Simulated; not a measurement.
# Distances in 77SiO₂–13Al₂O₃–5Na₂O–5K₂O (mol %) glass

A 77SiO₂–13Al₂O₃–5Na₂O–5K₂O (mol %) glass at 2.57 g/cm³. 127 atoms were held at 4000 K as a melt, then quenched to 300 K at 500 K/ps, with the pair potential of Pedone and co-workers (2006), and the energy was minimised. g(r) compares the number of pairs at each distance with that of a uniform spread of atoms, here smoothed by 0.09 Å. Other pairs aren't drawn.

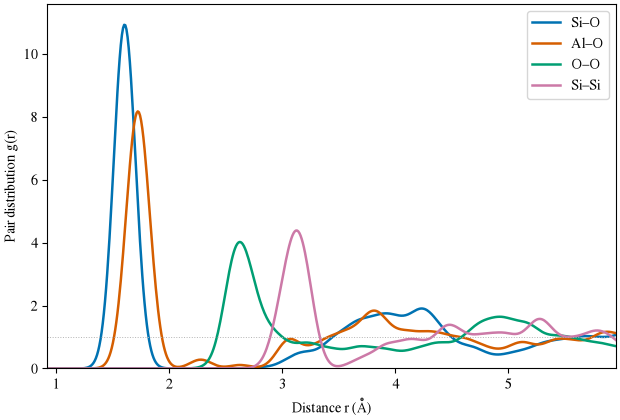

The Si–O bonds average 1.62 Å, with a spread of 0.03 Å, and no Si–O pair lies between 1.72 and 2.80 Å, so neighbours can be counted without a choice of cutoff: every Si atom has four. The first O–O peak is at 2.62 Å, 1.62 times the bond length; in a regular tetrahedron the edge is 1.63 times the distance from the centre to a corner. The Al–O bonds average 1.73 Å, with a spread of 0.05 Å. Any cutoff between 1.83 and 2.25 Å counts the same neighbours: 3.70 for each Al atom on average. The curves end at 6.0 Å, half the width of the periodic box.

Unless a measurement is named, the values are calculated.

Run time: 1.7 min on 4 threads of Arm Neoverse N1, shared host (SCF, r2SCAN, K4Na4Al10Si30O79, 127 atoms, k-mesh 1×1×1, cutoff 500 eV).
